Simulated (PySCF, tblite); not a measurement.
# GaH17HfN8O4Si2, a fragment of a glass network (3-ring with tail): infrared bands, NMR shifts, core binding energies and electronic excitations

Aim: the infrared bands, NMR shifts, core binding energies and electronic excitations of `N[Si](N)(N)[O][Ga-]1([NH2])[O][Hf]([NH2])([NH2])[O][Si](N)(N)[OH+]1`. It is drawn as: Ga Si Hf Si, NH2 ends, O bridges.

Computed with tblite 0.8.0 and PySCF 2.14.0; each step states its level. No surroundings beyond the atoms listed, unless a continuum is named. Atoms count from 0, parts from 1.

1 further run of the same task is left out (for a known fault of the program).

## (1) The system as given

33 atoms, charge 0, multiplicity 1; geometry: distance geometry start.

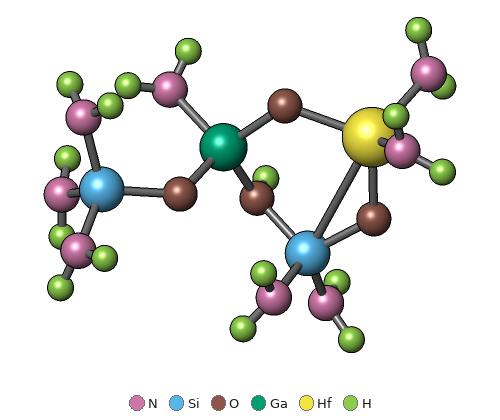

The starting geometry (nitrogen pink, silicon blue, oxygen brown, gallium teal, hafnium yellow, hydrogen green).

## (2) Geometry optimisation with GFN2-xTB

The job: settings as JSON, then the geometry in Å.

```
{"job": {"kind": "relax", "xc": "GFN2-xTB", "basis": "xTB"}, "charge": 0, "multiplicity": 1}
N     -3.814544    -1.064875    -0.703294
Si    -2.474506    -1.738496    -1.750659
N     -2.482971    -0.858190    -3.336622
N     -2.749107    -3.505496    -2.054643
O     -0.906549    -1.501601    -0.956292
Ga    -0.083048     0.138848    -0.629182
N     -1.236496     1.587971    -1.255562
O      0.250794     0.350803     1.197607
Hf     2.114743    -0.028468     1.993680
N      1.965368    -1.500866     3.499231
N      2.921769     1.749784     2.825379
O      3.353980    -0.733714     0.470567
Si     2.760543    -1.010289    -1.179789
N      2.018685    -2.688696    -1.251554
N      4.139428    -0.917734    -2.357092
O      1.544890     0.180908    -1.573348
H     -4.115528    -0.122927    -0.919993
H     -3.770842    -1.330806     0.267841
H     -1.885079    -1.259201    -4.090797
H     -2.454992     0.182936    -3.283164
H     -2.516677    -3.848613    -2.995116
H     -2.548087    -4.129262    -1.269356
H     -2.187873     1.323395    -1.502992
H     -1.150981     2.454316    -0.775785
H      2.843902    -1.863889     3.862547
H      1.251766    -1.347858     4.202864
H      3.680906     2.183767     2.279905
H      2.269575     2.388116     3.255095
H      1.897736    -3.062359    -2.195239
H      1.250803    -2.865305    -0.575521
H      4.845484    -1.650761    -2.272930
H      4.497083     0.007903    -2.531120
H      1.883471     1.101668    -1.804059
```

With the program's defaults for keys left out, this is: GFN2-xTB geometry optimisation, gas phase.

Run with:

```console
$ OMP_NUM_THREADS=1 python cluster_run.py task.json out
```

This one command runs all jobs of the session in turn.

Standard output:

```text
step      E/eV     max force
  0   -1490.50394    3.602
  1   -1491.55952    2.547
  2   -1492.28047    5.586
  3   -1492.60440    1.207
  4   -1492.70107    0.876
  5   -1492.81838    0.561
  6   -1492.87315    0.474
  7   -1492.92608    0.511
  8   -1492.96188    0.399
  9   -1493.00292    0.402
 10   -1493.03446    0.356
 11   -1493.06386    0.361
 12   -1493.08946    0.369
 13   -1493.12081    0.401
 14   -1493.16427    0.425
 15   -1493.21919    0.517
 16   -1493.27491    0.561
 17   -1493.32654    0.569
 18   -1493.36766    0.421
 19   -1493.39727    0.587
 20   -1493.37946    1.645
 21   -1493.44306    0.344
 22   -1493.46301    0.311
 23   -1493.49985    0.248
 24   -1493.50737    0.233
 25   -1493.51796    0.195
 26   -1493.52508    0.220
 27   -1493.53750    0.251
 28   -1493.54950    0.234
 29   -1493.55939    0.156
 30   -1493.56520    0.144
 31   -1493.56979    0.140
 32   -1493.57422    0.147
 33   -1493.57872    0.151
 34   -1493.58314    0.143
 35   -1493.58789    0.150
 36   -1493.59343    0.176
 37   -1493.60009    0.177
 38   -1493.60674    0.187
 39   -1493.61282    0.163
 40   -1493.61949    0.204
 41   -1493.62808    0.238
 42   -1493.63866    0.229
 43   -1493.65094    0.255
 44   -1493.66189    0.260
 45   -1493.66959    0.338
 46   -1493.67896    0.264
 47   -1493.69044    0.298
 48   -1493.70225    0.292
 49   -1493.71274    0.259
 50   -1493.72143    0.255
 51   -1493.72700    0.152
 52   -1493.73195    0.290
 53   -1493.73850    0.187
 54   -1493.74394    0.134
 55   -1493.74870    0.151
 56   -1493.75423    0.158
 57   -1493.76126    0.182
 58   -1493.76890    0.204
 59   -1493.77749    0.206
 60   -1493.78600    0.200
 61   -1493.79040    0.280
 62   -1493.79808    0.142
 63   -1493.80320    0.130
 64   -1493.80921    0.164
 65   -1493.81511    0.162
 66   -1493.82128    0.170
 67   -1493.82631    0.140
 68   -1493.82978    0.108
 69   -1493.83260    0.094
 70   -1493.83562    0.117
 71   -1493.83896    0.147
 72   -1493.84247    0.206
 73   -1493.84749    0.214
 74   -1493.85528    0.231
 75   -1493.86758    0.347
 76   -1493.88196    0.454
 77   -1493.90101    0.550
 78   -1493.88824    1.089
 79   -1493.92638    0.510
 80   -1493.94001    0.318
 81   -1493.95023    0.232
 82   -1493.96144    0.226
 83   -1493.96752    0.165
 84   -1493.97587    0.176
 85   -1493.97965    0.140
 86   -1493.98330    0.112
 87   -1493.98692    0.147
 88   -1493.99144    0.186
 89   -1493.99531    0.187
 90   -1493.99832    0.092
 91   -1494.00049    0.093
 92   -1494.00253    0.095
 93   -1494.00488    0.088
 94   -1494.00750    0.103
 95   -1494.00992    0.107
 96   -1494.01191    0.098
 97   -1494.01354    0.107
 98   -1494.01512    0.086
 99   -1494.01698    0.085
100   -1494.01921    0.088
101   -1494.02158    0.091
102   -1494.02381    0.110
103   -1494.02592    0.086
104   -1494.02830    0.121
105   -1494.03073    0.129
106   -1494.03341    0.113
107   -1494.03554    0.126
108   -1494.03856    0.133
109   -1494.04248    0.130
110   -1494.04805    0.172
111   -1494.05341    0.186
112   -1494.05879    0.194
113   -1494.06371    0.276
114   -1494.07088    0.241
115   -1494.08223    0.203
116   -1494.08902    0.171
117   -1494.09847    0.196
118   -1494.10633    0.154
119   -1494.09698    0.848
120   -1494.11940    0.260
121   -1494.12567    0.158
122   -1494.14194    0.381
123   -1494.15062    0.300
124   -1494.16673    0.310
125   -1494.18352    0.616
126   -1494.18825    0.678
127   -1494.21160    0.627
128   -1494.23712    0.398
129   -1494.26601    0.312
130   -1494.28886    0.398
131   -1494.31754    0.366
132   -1494.33739    0.456
133   -1494.36121    0.522
134   -1494.37393    1.070
135   -1494.40524    0.460
136   -1494.42551    0.363
137   -1494.44503    0.264
138   -1494.47780    0.309
139   -1494.48817    0.435
140   -1494.50542    0.306
141   -1494.52379    0.268
142   -1494.54629    0.233
143   -1494.56747    0.287
144   -1494.58455    0.319
145   -1494.60167    0.261
146   -1494.61883    0.250
147   -1494.63543    0.295
148   -1494.65308    0.274
149   -1494.67526    0.269
150   -1494.69400    0.287
151   -1494.71087    0.261
152   -1494.72900    0.358
153   -1494.74691    0.251
154   -1494.76387    0.304
155   -1494.77694    0.264
156   -1494.78635    0.244
157   -1494.79450    0.246
158   -1494.80307    0.315
159   -1494.81201    0.207
160   -1494.82139    0.144
161   -1494.82726    0.194
162   -1494.83424    0.216
163   -1494.84142    0.192
164   -1494.84929    0.162
165   -1494.85687    0.187
166   -1494.86297    0.166
167   -1494.86927    0.202
168   -1494.87685    0.201
169   -1494.88614    0.151
170   -1494.89352    0.138
171   -1494.89941    0.153
172   -1494.90485    0.182
173   -1494.91182    0.186
174   -1494.92037    0.234
175   -1494.92904    0.163
176   -1494.93512    0.134
177   -1494.93986    0.145
178   -1494.94407    0.122
179   -1494.94845    0.119
180   -1494.95249    0.138
181   -1494.95677    0.120
182   -1494.96084    0.142
183   -1494.96512    0.152
184   -1494.96973    0.131
185   -1494.97452    0.155
186   -1494.97903    0.133
187   -1494.98398    0.147
188   -1494.98969    0.173
189   -1494.99547    0.160
190   -1495.00076    0.202
191   -1495.00608    0.161
192   -1495.01081    0.127
193   -1495.01465    0.114
194   -1495.01850    0.135
195   -1495.02304    0.170
196   -1495.02818    0.195
197   -1495.03436    0.219
198   -1495.03874    0.223
199   -1495.04457    0.173
200   -1495.05063    0.246
201   -1495.05063    0.246
202   -1495.08612    0.355
203   -1495.11138    0.853
204   -1495.12937    0.517
205   -1495.13862    0.316
206   -1495.13580    0.482
207   -1495.14303    0.619
208   -1495.12449    1.694
209   -1495.14194    0.553
210   -1495.15584    0.474
211   -1495.15353    0.651
212   -1495.16261    0.238
213   -1495.15987    0.511
214   -1495.16387    0.251
215   -1495.16356    0.363
216   -1495.16680    0.185
217   -1495.16804    0.197
218   -1495.16961    0.175
219   -1495.16984    0.172
220   -1495.17198    0.091
221   -1495.17295    0.277
222   -1495.17512    0.099
223   -1495.17704    0.141
224   -1495.17837    0.225
225   -1495.17849    0.230
226   -1495.17863    0.271
227   -1495.17849    0.265
228   -1495.17602    0.368
229   -1495.17891    0.207
230   -1495.18041    0.249
231   -1495.18135    0.200
232   -1495.18090    0.251
233   -1495.18206    0.220
234   -1495.17920    0.340
235   -1495.18385    0.113
236   -1495.18327    0.175
237   -1495.18473    0.091
238   -1495.18487    0.134
239   -1495.18615    0.084
240   -1495.18698    0.079
241   -1495.18799    0.169
242   -1495.18909    0.341
243   -1495.19177    0.147
244   -1495.19326    0.205
245   -1495.19497    0.274
246   -1495.19642    0.303
247   -1495.19689    0.396
248   -1495.20135    0.336
249   -1495.19339    0.449
250   -1495.20758    0.243
251   -1495.21080    0.446
252   -1495.19800    0.576
253   -1495.21796    0.264
254   -1495.22082    0.399
255   -1495.22856    0.342
256   -1495.21545    0.500
257   -1495.23785    0.349
258   -1495.23070    0.563
259   -1495.24384    0.250
260   -1495.24733    0.309
261   -1495.25355    0.287
262   -1495.25670    0.478
263   -1495.24985    0.621
264   -1495.26297    0.566
265   -1495.25727    0.697
266   -1495.27692    0.463
267   -1495.23796    1.348
268   -1495.28545    0.368
269   -1495.28891    0.456
270   -1495.29552    0.701
271   -1495.28545    0.833
272   -1495.29673    0.724
273   -1495.29419    0.615
274   -1495.29743    0.731
275   -1495.30873    0.598
276   -1495.28730    1.464
277   -1495.31391    0.528
278   -1495.30729    0.818
279   -1495.29792    0.844
280   -1495.32295    0.681
281   -1495.31333    0.733
282   -1495.31333    0.733
283   -1495.37047    0.460
284   -1495.40448    0.358
285   -1495.43083    0.358
286   -1495.45013    0.320
287   -1495.46858    0.288
288   -1495.47996    0.231
289   -1495.49221    0.313
290   -1495.50328    0.293
291   -1495.51233    0.351
292   -1495.52353    0.589
293   -1495.53351    0.700
294   -1495.54334    0.870
295   -1495.57357    0.675
296   -1495.54821    1.917
297   -1495.51105    1.628
298   -1495.55760    1.314
299   -1495.60585    0.936
300   -1495.60115    0.871
301   -1495.58016    0.751
302   -1495.61673    0.618
303   -1495.62961    0.402
304   -1495.61906    1.062
305   -1495.61022    0.855
306   -1495.61192    0.897
307   -1495.63285    0.445
308   -1495.63102    0.662
309   -1495.64325    0.427
310   -1495.63043    0.743
311   -1495.64687    0.312
312   -1495.63771    0.607
313   -1495.64876    0.253
314   -1495.64370    0.385
315   -1495.65219    0.066
316   -1495.65261    0.148
317   -1495.65382    0.124
318   -1495.65537    0.110
319   -1495.65667    0.112
320   -1495.65755    0.086
321   -1495.65844    0.095
322   -1495.65876    0.126
323   -1495.65960    0.025
324   -1495.65980    0.050
325   -1495.65993    0.024
326   -1495.66001    0.031
327   -1495.66008    0.026
328   -1495.66015    0.018
329   -1495.66023    0.011
330   -1495.66027    0.012
331   -1495.66031    0.009
332   -1495.66033    0.006
```

Run time: 67 s. Hardware: 1 thread of Intel Xeon Platinum 8488C, shared host.

The steps of the relaxation:

```csv
step,energy from step 0 (eV),largest force (eV/Å)
0,0.0000,3.6025
13,-2.6169,0.4000
26,-3.0211,0.2202
39,-3.1089,0.1630
52,-3.2280,0.2897
65,-3.3112,0.1611
78,-3.3843,1.0889
91,-3.4965,0.0926
104,-3.5244,0.1211
117,-3.5945,0.1963
130,-3.7849,0.3984
143,-4.0635,0.2869
156,-4.2824,0.2441
169,-4.3822,0.1510
182,-4.4569,0.1423
195,-4.5191,0.1698
208,-4.6205,1.6947
221,-4.6690,0.2774
234,-4.6753,0.3394
247,-4.6929,0.3964
260,-4.7434,0.3084
273,-4.7903,0.6151
286,-4.9462,0.3198
299,-5.1019,0.9364
312,-5.1338,0.6065
325,-5.1560,0.0242
332,-5.1564,0.0058
```

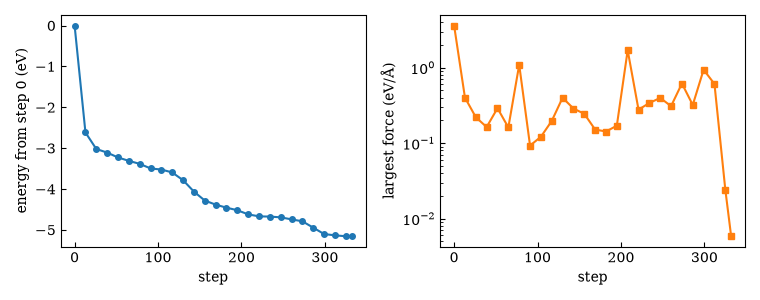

Energy and force, step by step.

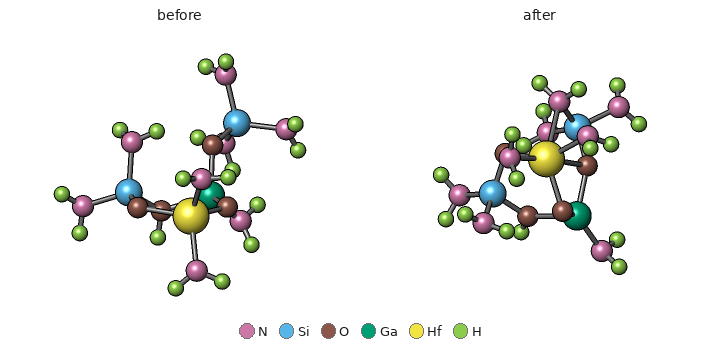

Before and after, at one scale.

Distances of close pairs at the start and the end, largest changes first:

```csv
bond,before (Å),after (Å),change (Å)
N3–Hf8,7.221,2.477,-4.743
Si1–Hf8,6.165,3.069,-3.096
O4–Hf8,4.472,2.413,-2.059
Ga5–Hf8,3.426,2.839,-0.587
Hf8–Si12,3.384,2.928,-0.456
Hf8–H25,2.714,2.487,-0.227
O11–Si12,1.775,1.570,-0.206
Hf8–H26,2.726,2.543,-0.182
```

Bonds that formed: N3–Hf8, O4–Hf8.

## (3) Infrared spectrum: GFN2-xTB

The job: settings as JSON, then the geometry in Å.

```
{"job": {"kind": "ir", "xc": "GFN2-xTB", "basis": "xTB"}, "charge": 0, "multiplicity": 1}
N     -3.655273    -1.030565    -0.335831
Si    -1.949978    -0.849496    -0.585002
N     -1.511330    -0.713295    -2.249627
N     -1.156063    -2.200208     0.266337
O     -1.459622     0.406592     0.290833
Ga    -0.389410     1.948778     0.497857
N     -1.115566     3.610059     0.096524
O      0.668443     1.306898     1.714976
Hf     0.476551    -0.638593     1.282447
N     -0.627755    -1.198797     2.897108
N      2.225855    -1.376005     2.047502
O      1.090815    -0.957591    -0.673372
Si     1.847835     0.346542    -1.110019
N      2.368827     0.311325    -2.768840
N      3.041976     0.989878    -0.021212
O      0.718809     1.650002    -1.195401
H     -4.142994    -1.654359    -0.954197
H     -4.184146    -0.181074    -0.233907
H     -1.903755    -1.368778    -2.904180
H     -0.530491    -0.574631    -2.445217
H     -1.677107    -2.538512     1.072756
H     -0.886216    -2.987545    -0.310276
H     -2.031644     3.531291    -0.327762
H     -1.225754     4.218344     0.898299
H     -0.175767    -0.951764     3.786015
H     -1.448464    -0.581183     2.856040
H      2.539233    -0.711183     2.768511
H      2.086469    -2.254634     2.558639
H      3.059898     0.999738    -3.015756
H      2.707742    -0.588980    -3.058484
H      3.778003     0.361576     0.265802
H      2.632961     1.407947     0.811024
H      0.827919     2.268223    -1.921587
```

Level: GFN2-xTB harmonic vibrations, gas phase.

Standard output:

```text
mode    cm-1     km/mol
  1      51.2      1.97
  2      59.6      0.38
  3      63.0      1.27
  4      79.2      1.00
  5      83.8      2.04
  6      85.5      3.64
  7      94.1      5.88
  8      98.7      5.94
  9     107.4      3.84
 10     111.6      1.85
 11     116.1      0.42
 12     126.1      7.01
 13     134.1      4.58
 14     136.5     16.87
 15     150.7      4.29
 16     152.7     10.75
 17     163.5      8.01
 18     164.2     31.84
 19     174.2     25.59
 20     178.5     19.83
 21     184.4     16.93
 22     197.1     31.54
 23     201.6     12.59
 24     203.5    104.89
 25     214.9     66.24
 26     225.5     27.25
 27     245.0     18.96
 28     250.0      2.88
 29     266.9     32.82
 30     268.8     59.26
 31     277.4     13.65
 32     288.3     26.98
 33     311.7     76.96
 34     332.2      6.36
 35     335.0     59.13
 36     349.2     18.47
 37     363.6     21.91
 38     381.0    139.41
 39     387.8     67.80
 40     422.3     28.82
 41     424.8     36.63
 42     508.2     63.95
 43     533.7     71.69
 44     539.5     51.89
 45     564.3    142.53
 46     575.1    138.94
 47     581.1     19.12
 48     584.8    483.39
 49     598.6    301.43
 50     609.9     16.09
 51     628.7    127.34
 52     668.2    225.06
 53     672.3     66.14
 54     683.9     72.06
 55     695.5    452.37
 56     721.0     24.90
 57     777.7     43.37
 58     792.3     10.95
 59     820.1     11.02
 60     831.5     93.27
 61     834.8     45.32
 62     838.7     34.60
 63     854.8    301.09
 64     879.8    115.06
 65     923.8    178.38
 66     935.3    389.70
 67     986.6    719.66
 68    1117.0    471.26
 69    1475.4     67.61
 70    1484.6     29.18
 71    1493.6     87.90
 72    1501.5     63.60
 73    1518.1     61.06
 74    1535.9     57.42
 75    1549.8     35.81
 76    1562.1     22.28
 77    3210.0     11.88
 78    3235.0     11.20
 79    3248.3     30.33
 80    3263.2     28.48
 81    3330.3     35.00
 82    3351.6     17.97
 83    3391.4      1.97
 84    3415.2      1.69
 85    3430.5      1.46
 86    3449.5     16.28
 87    3466.8      4.80
 88    3498.4      3.56
 89    3502.8      2.10
 90    3510.2      0.52
 91    3527.4     41.59
 92    3535.8      1.87
 93    3541.8      0.82
```

Run time: 8.7 s. Hardware: 1 thread of Intel Xeon Platinum 8488C, shared host; peak memory 0.19 GiB.

The strongest bands and the atoms that carry them:

```csv
cm⁻¹,km/mol,atoms
585,483.4,"H17 28 %, H16 26 %, N0 16 %"
599,301.4,"O15 34 %, Si12 13 %"
696,452.4,"H28 28 %, H29 23 %, N13 21 %"
935,389.7,"Si1 42 %, N0 18 %, N2 16 %"
987,719.7,"O4 41 %, Si1 40 %"
1117,471.3,"O11 55 %, Si12 41 %"
```

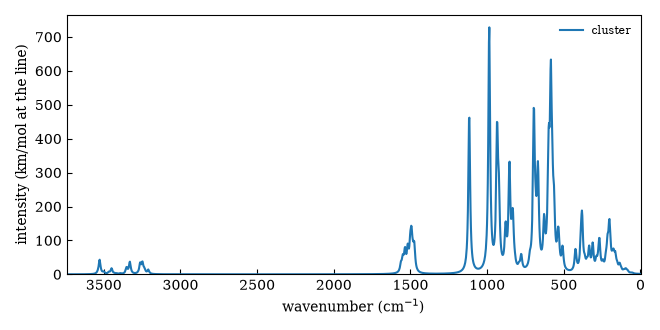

Infrared spectrum, unscaled, lines 14 cm⁻¹ wide.

[end of part 1 of 2]
